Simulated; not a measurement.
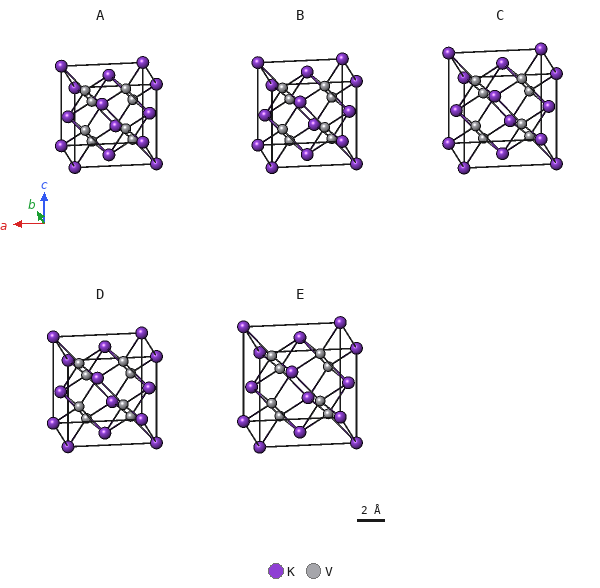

5 geometries from one relaxation of crystalline KV2 (built on the fluorite_225 type) (coarse preliminary run), in shuffled order. Style: ball-and-stick. Shown: the conventional cell (4 times the calculation's cell), from a free direction. Lengths and directions refer to the drawn axes.

Case: fluorite type (Fm-3m, No. 225).

Level of theory: DFT PBE, scalar-relativistic, plane waves, PAW. Settings: plane-wave cutoff 420 eV; k-point mesh 6 × 6 × 6; occupations gaussian; smearing width 0.1 eV; collinear spin; cell and atoms relaxed; force threshold 0.04 eV/Å; at most 70 steps.

Q: Put them in the order of the run, from the start to the converged end.

A: A, B, D, C, E. They are steps 0, 1, 2, 3, 8, at +1.244 eV per cell of the calculation, +0.870 eV per cell of the calculation, +0.382 eV per cell of the calculation, +0.179 eV per cell of the calculation relative to the last. The atoms keep their places relative to the cell (all moves are under 0.005 Å). The volume changes by +67.3 %, with a = b = c 6.253 → 7.423 Å (+18.7 %). Some distances before and after: K–V 2.708 → 3.214 Å. The space group stays Fm-3m (No. 225). After 6 accepted moves (8 points after the start) the energy has fallen by 1.244 eV per cell of the calculation. All forces vanish by symmetry, so only the cell relaxes. The pressure goes from 5.61 to 0.04 GPa. At 2 points the geometry stayed and the basis and grid were re-selected for the new cell (energy shift of 0.105 eV per cell of the calculation at most each time). Cost: 64 s on 1 thread of Arm Neoverse N1 (shared host), peak memory 0.39 GiB.
